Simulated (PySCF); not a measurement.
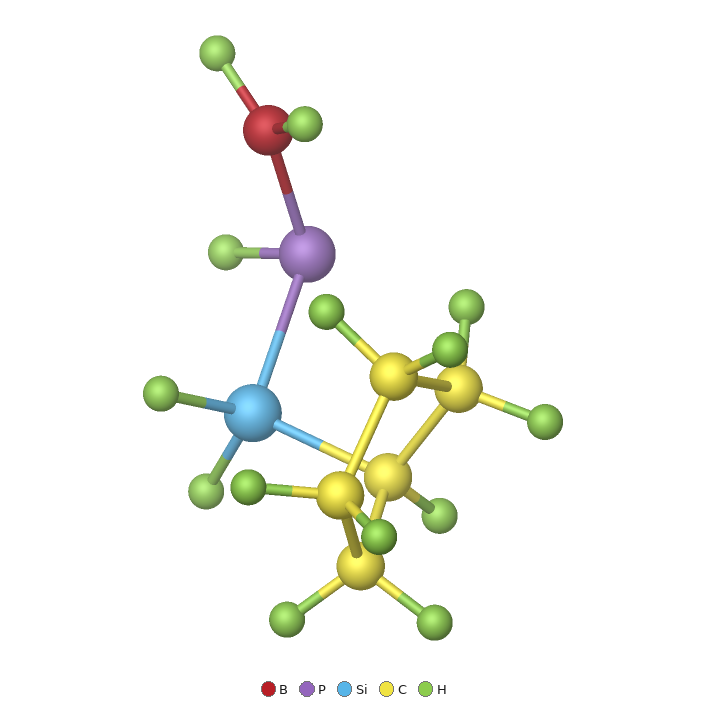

Ball-and-stick drawing of a structure. Every bond is drawn as one stick, whatever its order.

The geometry was computed by an optimisation with GFN2-xTB. No frequency run is at hand to confirm it as a minimum.

Which formula does it have?

C5H14BPSi, 22 atoms: 5 carbon, 14 hydrogen, 1 boron, 1 phosphorus and 1 silicon.

Does it have rings?

Independent rings (smallest set): 1 of 5 members.

Give the symmetry (Schoenflies symbol).

C1.

How many bonds of each kind are drawn?

9 C–H, 5 C–C, 2 B–H, 2 Si–H, 1 B–P, 1 P–Si, 1 C–Si, 1 P–H.

The parts below concern this one geometry. Atoms keep their numbers from picture to picture.

## NMR shielding

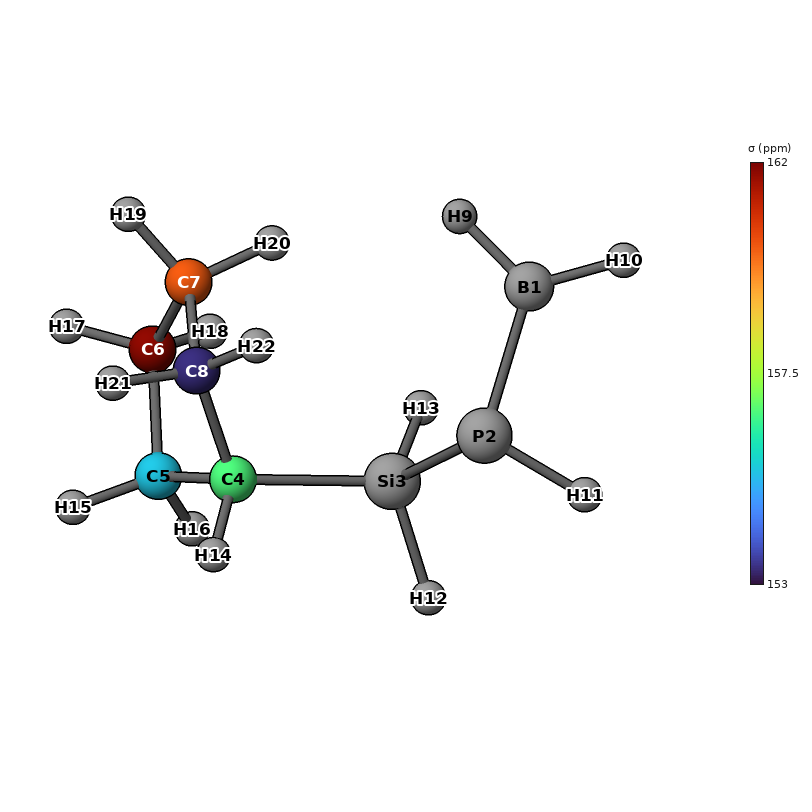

Atoms are coloured by their isotropic NMR shieldings (C only, the others grey). No frequency run is at hand to confirm it as a minimum. Level of theory: GIAO PBE0/pcSseg-1 NMR shielding, non-relativistic, gas phase (PySCF 2.14.0).

List the isotropic NMR shieldings of the C atoms.

```
atom  σ (ppm)
  C4    156.7
  C5    155.4
  C6    161.8
  C7    160.2
  C8    153.4
```

## Dipole moment

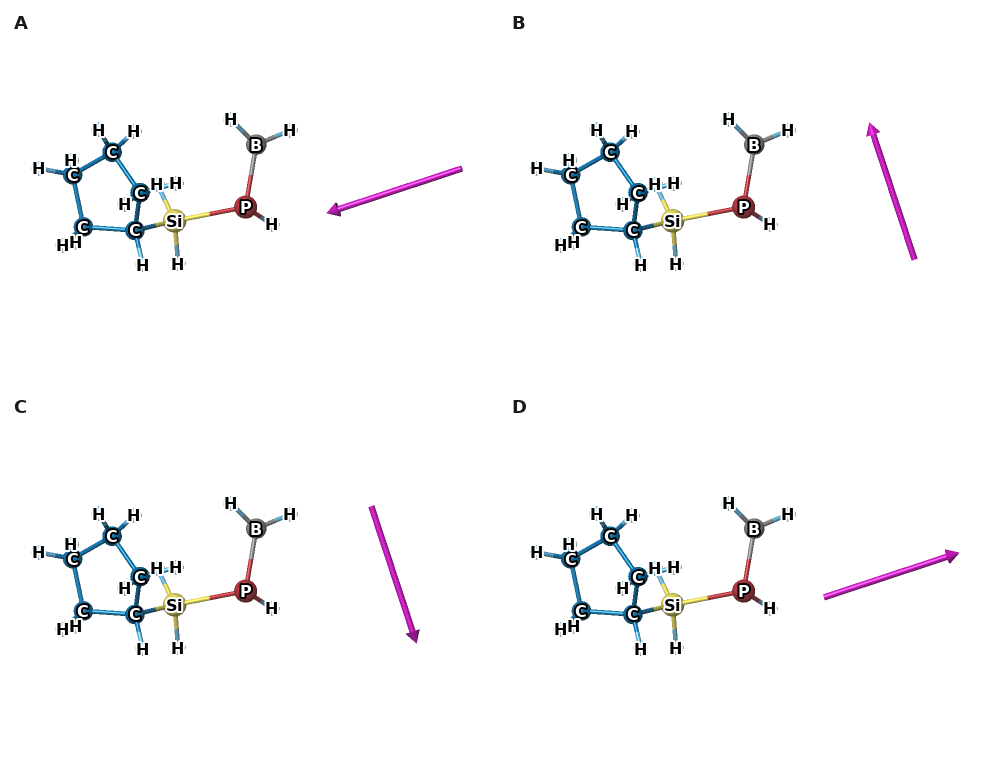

The same molecule four times, each with an arrow. No frequency run is at hand to confirm it as a minimum. Level of theory: PBE0/pcSseg-1, gas phase (PySCF 2.14.0).

Which arrow points along the dipole moment, from the negative to the positive end?

A. The dipole moment is 1.36 D.

## Charges

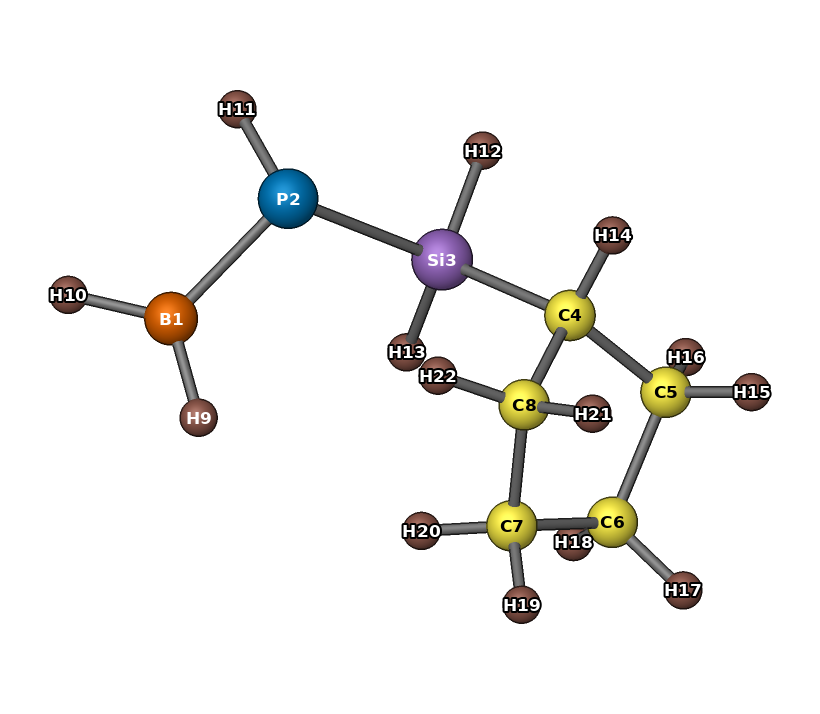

The questions are on ESP-fitted charges. No frequency run is at hand to confirm it as a minimum. Level of theory: PBE0/pcSseg-1, gas phase (PySCF 2.14.0).

List the ESP-fitted charges.

```json
{"atom": "B1", "value (e)": "0.24"}
{"atom": "P2", "value (e)": "−0.34"}
{"atom": "Si3", "value (e)": "0.21"}
{"atom": "C4", "value (e)": "−0.02"}
{"atom": "C5", "value (e)": "−0.09"}
{"atom": "C6", "value (e)": "−0.13"}
{"atom": "C7", "value (e)": "0.09"}
{"atom": "C8", "value (e)": "−0.07"}
{"atom": "H9", "value (e)": "−0.09"}
{"atom": "H10", "value (e)": "−0.09"}
{"atom": "H11", "value (e)": "0.13"}
{"atom": "H12", "value (e)": "−0.05"}
{"atom": "H13", "value (e)": "−0.04"}
{"atom": "H14", "value (e)": "0.03"}
{"atom": "H15", "value (e)": "0.05"}
{"atom": "H16", "value (e)": "0.04"}
{"atom": "H17", "value (e)": "0.04"}
{"atom": "H18", "value (e)": "0.04"}
{"atom": "H19", "value (e)": "−0.01"}
{"atom": "H20", "value (e)": "−0.01"}
{"atom": "H21", "value (e)": "0.05"}
{"atom": "H22", "value (e)": "0.01"}
```

The geometry is semi-empirical. Around B, P, Si such bond lengths and angles can be off by a tenth of an ångström or more and by several degrees, and values that hang on the shape move with them.

Timing: the PBE0/pcSseg-1 NMR shielding run behind this (22 atoms in its input) took 44 s on one thread (processor not recorded).
